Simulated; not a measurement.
# BrClH2OZn: the cost of one run

Method: RKS B3LYP-D4/def2-SVP.

### Step 1. Starting point

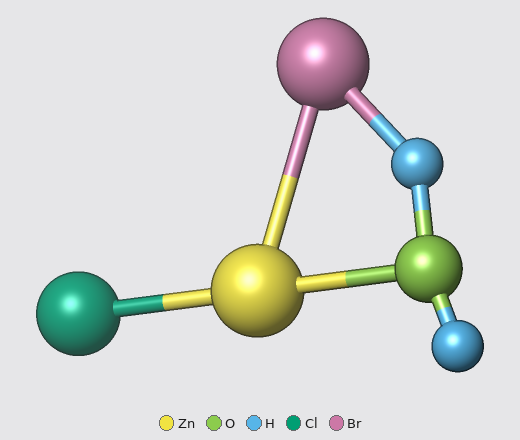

Start, viewed from a chosen angle; zinc yellow, oxygen green, hydrogen blue, chlorine teal, bromine pink.

Structure file:

```xyz
6

Zn    0.0000    0.0000    0.0000
O     0.0000    0.0000    2.1400
H    -0.9095   -0.2814    2.4771
Cl    0.0000    0.0000   -2.2400
Br    2.4894    0.6824    0.8577
H     1.2117    0.3322    2.0160
```

### Step 2. Pulling towards end A

Springs on the bonds that form and break draw the guess towards this end; the thresholds are loose.

input.yaml

```yaml
crystal:
  periodic: [false, false, false]
  atoms:
    - { symbol: Zn, position_ang: [0.0, 0.0, 0.0] }
    - { symbol: O, position_ang: [0.0, 0.0, 2.14] }
    - { symbol: H, position_ang: [-0.9095, -0.2814, 2.4771] }
    - { symbol: Cl, position_ang: [0.0, 0.0, -2.24] }
    - { symbol: Br, position_ang: [2.4894, 0.6824, 0.8577] }
    - { symbol: H, position_ang: [1.2117, 0.3322, 2.016] }
basis:
  gaussian: { orbitals: def2-SVP }
hamiltonian:
  xc: b3lyp
  dispersion: d4
relax:
  f_tol: 0.15
  max_steps: 25
  restrain:
    - { distance: [0, 4], at: 3.62, k: 30.0 }
    - { distance: [5, 1], at: 2.21, k: 30.0 }
    - { distance: [0, 1], at: 1.79, k: 30.0 }
    - { distance: [5, 4], at: 1.55, k: 30.0 }
```

Started as:

```
$ dft run input.yaml --threads 2 --pin off --max-ram 3072MiB --backend cpu --events-out ev --progress --plain --runs-dir out
```

Q: Estimate wall time and peak memory on 2 threads of Arm Neoverse V2, shared host.

About 33 s, with a peak of 0.26 GiB.
